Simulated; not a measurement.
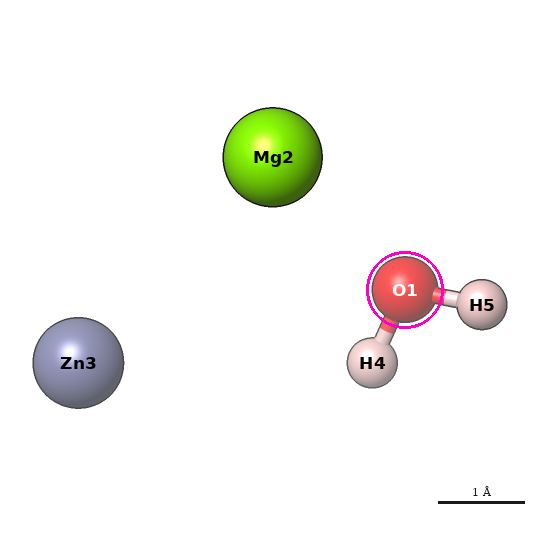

Orthographic view. Atoms fade into the background with distance from the viewer. The computed structure is the end point of a PBE0-D4/def2-TZVP optimisation. No frequency run is at hand to confirm it as a minimum.

Which atoms are bonded to the circled atom?

The circled atom is O1; it is bonded to H4, H5.

Which atom is nearest the viewer?

Mg2, 1.0 Å in front of the mean position.

Which two atoms are farthest apart in space?

Zn3 and H5, 4.77 Å.

The PBE0-D4/def2-TZVP run behind this (5 atoms in its input) needed 68 s on 2 threads of Intel Xeon 6975P-C. The host was shared with other jobs. The program was a development build.
